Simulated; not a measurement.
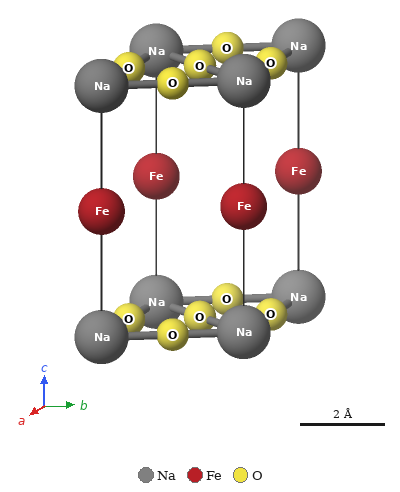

**Figure 1.** The input geometry (ball-and-stick view of the cell of the calculation, seen slightly off an axis).

## Geometry relaxation of NaFeO3 (part 1 of 3)

NaFeO3 (P6/mmm, 5 atoms in the cell), computed with DFT PBE, scalar-relativistic, plane waves, PAW, spin-polarised.

The structure was made by a generator, so it may or may not be a known phase. Figures and captions count atoms from 1; the log counts them from 0 in places.

## What the program printed
```
Engine: dft, x86_64-unknown-linux-gnu
Pseudopotentials: kind: paw
Pseudopotential: Na, paw, valence charge 9, recommended cutoff 420 eV (normal), Na.paw
Pseudopotential: Fe, paw, valence charge 16, recommended cutoff 420 eV (normal), Fe.paw
Pseudopotential: O, paw, valence charge 6, recommended cutoff 420 eV (normal), O.paw
Functional definition: PBE
  parameter kappa = 0.804
  parameter beta = 0.06672455060314922
  exchange = pbe_x(kappa = kappa, mu = beta*pi^2/3)
  correlation = pbe_c(beta = beta)
Crystal: 5 atoms, lattice volume = 64.857 Å³
Basis set: ecut = 420 eV, 1269 PW (Γ), exchange–correlation on 48×48×90 points (8 copies of the dense FFT grid, shifted against one another)
Bands: 29, of which v1, the nominal top of the filled ones, is band 22 counted from 1 (21 counted from 0)
Symmetry: 24 space group operations
Space group: P6/mmm (ITA 191), of the structure as read, at distance tolerance 4.0e-5 Å
Magnetic group: BNS 191.233 (UNI 1463), of the structure as read, at distance tolerance 4.0e-5 Å
k-points: 21 of 144
Non-local potential: Na, projectors of the file, l = 0: 3, l = 1: 2, l = 2: 1
Non-local potential: Fe, projectors of the file, l = 0: 3, l = 1: 2, l = 2: 3, l = 3: 1
Non-local potential: O, projectors of the file, l = 0: 2, l = 1: 2, l = 2: 1
PAW form: soft (Blöchl's): semilocal exchange-correlation on the pseudo side does not see the compensation charge
PAW one-centre angular grid: Na, 110 points (default); XC on 64 Gauss nodes
PAW one-centre angular grid: Fe, 590 points (default); XC on 64 Gauss nodes
PAW one-centre angular grid: O, 110 points (default); XC on 64 Gauss nodes
Initial density: superposition of atomic densities (chi_scale 0.1, normalization cell, long waves kept (reshape's long-wave potential 0.93 eV rms))
Starting moments: Σ|m| = 4 μB on 1 of 5 sites
Initial wavefunctions: pseudopotential atomic-orbital guess
Functional: x = pbe(κ = 0.804, μ = 0.2195149727645171), c = pbe(β = 0.06672455060314922)
SCF iter   1: F=—  HF=-7688.548463 eV  |F-HF|=—  |Δ(HF+E_count)|=         —  Δρ=4.45e-1 (↑1.54e-1 ↓4.45e-1)  dr2=3.96e2  dr2_m=1.85e1  M=0.423 μB ∫|m|=0.423 μB  β_m=0.30  ethr=3.10e-3  ⟨swp⟩=5.3  Hψ=4803  notcnv=0
preconditioner: auto → Kerker (q_TF=auto, 2.548 Å⁻¹)  [metal: Δε(μ)=0.019 eV  Ē_g=14.933 eV  σ=0.100 eV  W_gap=0.11  n_scr=22 (ndim 8)  ℏωp=26.5 eV  f_vac=0.006  D(μ)=2.41/eV (n_scr^D=22)]
spin=Collinear: Kerker preconditioning applied to the charge; magnetization (m = ρ↑ − ρ↓) channel mixes plain (no charge-response kernel on spin).
SCF iter   2: F=—  HF=-7654.353343 eV  |F-HF|=—  |Δ(HF+E_count)|=    3.42e1  Δρ=1.54e-1 (↑1.27e-1 ↓1.54e-1)  dr2=3.31e1  dr2_m=3.87e-1  M=4.825 μB ∫|m|=4.825 μB  β_m=0.30  ethr=3.10e-3  ⟨swp⟩=4.0  Hψ=3546  notcnv=0  defer=72
SCF iter   3: F=—  HF=-7649.966923 eV  |F-HF|=—  |Δ(HF+E_count)|=    4.39e0  Δρ=8.37e-2 (↑4.58e-2 ↓8.37e-2)  dr2=1.46e1  dr2_m=1.49e0  M=2.863 μB ∫|m|=2.940 μB  β_m=0.30  ethr=3.10e-3  ⟨swp⟩=3.2  Hψ=2943  notcnv=0  defer=69
Mixer restart at iter 3: flushing history
spin-set hold released at iteration 3 (the charge has settled, or the pull on large starting moments outlasts its swing): the magnetisation degrees of freedom join the quasi-Newton model from the next iteration; the mixer history was flushed
SCF iter   4: F=—  HF=-7649.451313 eV  |F-HF|=—  |Δ(HF+E_count)|=   5.16e-1  Δρ=5.10e-2 (↑4.65e-2 ↓5.10e-2)  dr2=3.14e0  dr2_m=6.44e-2  M=3.723 μB ∫|m|=3.777 μB  β_m=0.32  ethr=3.10e-3  ⟨swp⟩=2.1  Hψ=1762  notcnv=0  defer=59
SCF iter   5: F=—  HF=-7649.062238 eV  |F-HF|=—  |Δ(HF+E_count)|=   3.89e-1  Δρ=3.34e-2 (↑2.38e-2 ↓3.34e-2)  dr2=2.10e0  dr2_m=1.55e-1  M=3.209 μB ∫|m|=3.310 μB  β_m=0.36  ethr=3.10e-3  ⟨swp⟩=2.0  Hψ=2282  notcnv=0  defer=58
SCF iter   6: F=—  HF=-7648.821540 eV  |F-HF|=—  |Δ(HF+E_count)|=   2.41e-1  Δρ=1.43e-2 (↑7.48e-3 ↓1.43e-2)  dr2=9.80e-1  dr2_m=2.43e-2  M=3.220 μB ∫|m|=3.363 μB  β_m=0.43  ethr=3.10e-3  ⟨swp⟩=2.7  Hψ=2083  notcnv=0  defer=59
SCF iter   7: F=—  HF=-7648.746892 eV  |F-HF|=—  |Δ(HF+E_count)|=   7.46e-2  Δρ=9.52e-3 (↑6.03e-3 ↓9.52e-3)  dr2=5.15e-1  dr2_m=8.29e-3  M=3.272 μB ∫|m|=3.431 μB  β_m=0.70  ethr=2.28e-3  ⟨swp⟩=2.0  Hψ=1514  notcnv=0  defer=59
SCF iter   8: F=—  HF=-7648.795608 eV  |F-HF|=—  |Δ(HF+E_count)|=   4.87e-2  Δρ=2.75e-2 (↑1.50e-2 ↓2.75e-2)  dr2=1.57e0  dr2_m=9.52e-2  M=3.599 μB ∫|m|=3.705 μB  β_m=0.85  ethr=1.20e-3  ⟨swp⟩=2.0  Hψ=1669  notcnv=0  defer=57  recentre
SCF iter   9: F=—  HF=-7648.766631 eV  |F-HF|=—  |Δ(HF+E_count)|=   2.90e-2  Δρ=1.81e-2 (↑9.29e-3 ↓1.81e-2)  dr2=6.58e-1  dr2_m=2.87e-2  M=3.175 μB ∫|m|=3.329 μB  β_m=0.67  ethr=1.20e-3  ⟨swp⟩=2.0  Hψ=1529  notcnv=0  defer=59
SCF iter  10: F=—  HF=-7648.737717 eV  |F-HF|=—  |Δ(HF+E_count)|=   2.89e-2  Δρ=8.87e-3 (↑4.61e-3 ↓8.87e-3)  dr2=1.45e-1  dr2_m=7.44e-3  M=3.289 μB ∫|m|=3.416 μB  β_m=0.83  ethr=1.20e-3  ⟨swp⟩=1.6  Hψ=1483  notcnv=0  defer=57
SCF iter  11: F=—  HF=-7648.741567 eV  |F-HF|=—  |Δ(HF+E_count)|=   3.85e-3  Δρ=8.98e-3 (↑4.67e-3 ↓8.98e-3)  dr2=1.87e-1  dr2_m=9.24e-3  M=3.480 μB ∫|m|=3.570 μB  β_m=0.69  ethr=3.38e-4  ⟨swp⟩=1.8  Hψ=1407  notcnv=0  defer=57
SCF iter  12: F=—  HF=-7648.738518 eV  |F-HF|=—  |Δ(HF+E_count)|=   3.05e-3  Δρ=7.44e-3 (↑3.37e-3 ↓7.44e-3)  dr2=1.15e-1  dr2_m=6.53e-3  M=3.470 μB ∫|m|=3.562 μB  β_m=0.85  ethr=3.38e-4  ⟨swp⟩=1.0  Hψ=1335  notcnv=0  defer=57
SCF iter  13: F=—  HF=-7648.735389 eV  |F-HF|=—  |Δ(HF+E_count)|=   3.13e-3  Δρ=7.07e-4 (↑7.07e-4 ↓5.74e-4)  dr2=2.35e-3  dr2_m=4.04e-5  M=3.401 μB ∫|m|=3.502 μB  β_m=0.85  ethr=2.68e-4  ⟨swp⟩=1.0  Hψ=1160  notcnv=0  defer=57
SCF iter  14: F=—  HF=-7648.735228 eV  |F-HF|=—  |Δ(HF+E_count)|=   1.61e-4  Δρ=2.96e-4 (↑1.75e-4 ↓2.96e-4)  dr2=1.37e-4  dr2_m=1.49e-5  M=3.407 μB ∫|m|=3.506 μB  β_m=0.82  ethr=5.47e-6  ⟨swp⟩=1.6  Hψ=1307  notcnv=0  defer=57
SCF iter  15: F=—  HF=-7648.735231 eV  |F-HF|=—  |Δ(HF+E_count)|=   3.29e-6  Δρ=2.40e-4 (↑1.21e-4 ↓2.40e-4)  dr2=3.73e-5  dr2_m=1.33e-5  M=3.406 μB ∫|m|=3.505 μB  β_m=0.91  ethr=3.19e-7  ⟨swp⟩=1.9  Hψ=1252  notcnv=0  defer=57
SCF iter  16: F=—  HF=-7648.735278 eV  |F-HF|=—  |Δ(HF+E_count)|=   4.69e-5  Δρ=4.22e-4 (↑6.84e-5 ↓4.22e-4)  dr2=2.05e-4  dr2_m=3.19e-5  M=3.416 μB ∫|m|=3.515 μB  β_m=0.91  ethr=8.68e-8  ⟨swp⟩=2.0  Hψ=1821  notcnv=0  defer=57
SCF iter  17: F=—  HF=-7648.735298 eV  |F-HF|=—  |Δ(HF+E_count)|=   1.97e-5  Δρ=2.46e-4 (↑2.39e-4 ↓2.46e-4)  dr2=5.98e-6  dr2_m=3.35e-5  M=3.427 μB ∫|m|=3.526 μB  β_m=0.96  ethr=8.68e-8  ⟨swp⟩=2.0  Hψ=1676  notcnv=0  defer=57
SCF iter  18: F=—  HF=-7648.735319 eV  |F-HF|=—  |Δ(HF+E_count)|=   2.13e-5  Δρ=2.89e-4 (↑2.89e-4 ↓2.63e-4)  dr2=1.87e-5  dr2_m=4.22e-5  M=3.433 μB ∫|m|=3.532 μB  β_m=0.98  ethr=1.39e-8  ⟨swp⟩=2.0  Hψ=1690  notcnv=0  defer=57
SCF iter  19: F=—  HF=-7648.735282 eV  |F-HF|=—  |Δ(HF+E_count)|=   3.72e-5  Δρ=2.15e-4 (↑2.09e-4 ↓2.15e-4)  dr2=1.11e-7  dr2_m=2.67e-5  M=3.422 μB ∫|m|=3.521 μB  β_m=0.35  ethr=1.39e-8  ⟨swp⟩=2.0  Hψ=1850  notcnv=0  defer=57
SCF iter  20: F=—  HF=-7648.735260 eV  |F-HF|=—  |Δ(HF+E_count)|=   2.18e-5  Δρ=1.80e-4 (↑1.80e-4 ↓1.68e-4)  dr2=8.06e-7  dr2_m=1.79e-5  M=3.416 μB ∫|m|=3.514 μB  β_m=0.86  ethr=2.57e-10  ⟨swp⟩=3.0  Hψ=2437  notcnv=0  defer=57
SCF iter  21: F=—  HF=-7648.735227 eV  |F-HF|=—  |Δ(HF+E_count)|=   3.29e-5  Δρ=1.10e-4 (↑5.32e-5 ↓1.10e-4)  dr2=6.48e-6  dr2_m=3.50e-6  M=3.398 μB ∫|m|=3.497 μB  β_m=1.00  ethr=2.57e-10  ⟨swp⟩=3.0  Hψ=2766  notcnv=0  defer=57
SCF iter  22: F=—  HF=-7648.735221 eV  |F-HF|=—  |Δ(HF+E_count)|=   6.28e-6  Δρ=6.49e-5 (↑1.26e-5 ↓6.49e-5)  dr2=5.63e-6  dr2_m=4.38e-7  M=3.389 μB ∫|m|=3.491 μB  β_m=0.84  ethr=2.57e-10  ⟨swp⟩=3.0  Hψ=2605  notcnv=0  defer=57
SCF iter  23: F=—  HF=-7648.735221 eV  |F-HF|=—  |Δ(HF+E_count)|=   2.74e-7  Δρ=9.06e-6 (↑3.81e-6 ↓9.06e-6)  dr2=1.01e-7  dr2_m=1.21e-8  M=3.388 μB ∫|m|=3.492 μB  β_m=0.92  ethr=2.57e-10  ⟨swp⟩=2.0  Hψ=2099  notcnv=0  defer=57
SCF iter  24: F=-7648.735221 eV  HF=-7648.735221 eV  |F-HF|=8.17e-8  |Δ(HF+E_count)|=  1.47e-10  Δρ=8.19e-6 (↑2.28e-6 ↓8.19e-6)  dr2=8.76e-8  dr2_m=8.00e-9  M=3.388 μB ∫|m|=3.492 μB  ethr=2.33e-10  ⟨swp⟩=8.7  Hψ=4740  notcnv=0
The SCF converged. Along the directions that its mixing steps explored, a Ritz value of the dielectric operator 1 − χ₀K read negative at each of the last 4 readings (its real part and the size of its imaginary part sum to between -0.21 and -0.15).
SCF 1 converged in 24 iterations: F = -7648.735221 eV  dr2 = 8.76e-8
  greatest PAW one-centre occupation: 1.009 electrons in one spin orbital (limit 2), on the Na atom at site 0 (counted from 0), in its partial waves of l = 1
relax step   1: F+E_penalty+E_count = -7648.73522060 eV  Δ(F+E_penalty+E_count) = +0.000e0 eV  max|allowed force component| = 7.626e-31 eV/Å  Δτ_max = 0.0000 Å  P = +61.030 GPa  Ω = 64.857 Å³  (24 SCF iters, dr2 threshold 1.00e-7 eV, accepted)
Crystal: 5 atoms, lattice volume = 73.194 Å³
Basis set: ecut = 420 eV, 1401 PW (Γ), exchange–correlation on 48×48×90 points (8 copies of the dense FFT grid, shifted against one another)
Initial density: handed on by an earlier stage of this run
Starting moments: Σ|m| = 4 μB on 1 of 5 sites; this step starts from the density that it was given
Initial wavefunctions: those handed on with the density
```

Time and hardware: the PBE cell relaxation behind this (5 atoms in its input) took 64 s of wall time on one thread of AMD EPYC 9R45 (Zen 5), with a peak memory of 0.53 GiB. Command: `dft run input.yaml --threads 1 --pin off --max-ram 2560MiB --backend cpu --events-out ev --progress --plain --runs-dir out`. The host was shared, and the program was a development build.
